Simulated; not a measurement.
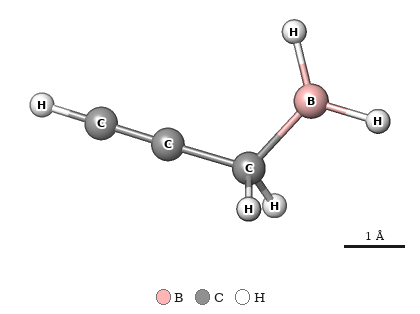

*The structure as given in the input (ball-and-stick view, seen at a tilt).*

Bond lengths as drawn: B–C 1.56 Å, B–H 1.19 to 1.20 Å, C–C 1.20 to 1.45 Å and C–H 1.06 to 1.10 Å.

## Single-point calculation of C3H5B

The run: single-point calculation of C3H5B, multiplicity 2. Method and program: UKS B3LYP5/def2-SVP.

The geometry comes from this level: PBE0-D4/def2-TZVP.

The input:
```yaml
crystal:
  periodic: [false, false, false]
  atoms:
    - {symbol: B, position_ang: [-0.396789, 0.893414, -1.155045]}
    - {symbol: C, position_ang: [0.306778, -0.329879, -0.485412]}
    - {symbol: C, position_ang: [0.173479, -0.490161, 0.947704]}
    - {symbol: C, position_ang: [0.051673, -0.606489, 2.136333]}
    - {symbol: H, position_ang: [-0.286199, 1.018212, -2.340233]}
    - {symbol: H, position_ang: [-1.026591, 1.690554, -0.528477]}
    - {symbol: H, position_ang: [1.369212, -0.280574, -0.771511]}
    - {symbol: H, position_ang: [-0.047876, -1.230691, -1.010095]}
    - {symbol: H, position_ang: [-0.055186, -0.710684, 3.189739]}
basis:
  gaussian: {orbitals: def2-SVP}
magnetization: {spin_polarized: true, initial_magnetization: 1}
hamiltonian: {xc: {name: B3LYP5}}
```

Command:
```bash
dft run in.yaml --threads 2 --pin off --events-out ev --progress --plain --max-ram 4352MiB
```

What the program printed:
```
Error: a molecule whose nuclei and cores have a total charge of 28 cannot have a net charge of 0 together with 1 unpaired electrons
```

Outcome:

| quantity | value |
| --- | --- |
| outcome | refused by the program |
| hardware | 2 threads of INTEL XEON PLATINUM @ 2.10GHz, 23 GiB of memory available, shared host |

Diagnosis:

The input was spoiled on purpose: the charge and multiplicity don't fit the number of electrons. The program refused the input: “a molecule whose nuclei and cores have a total charge of 28 cannot have a net charge of 0 together with 1 unpaired electrons”

The run behind this (9 atoms in its input) lasted 0.05 s of wall time on 2 threads of Intel Xeon Platinum 8581C. The machine was shared with other jobs. The program was a development build.
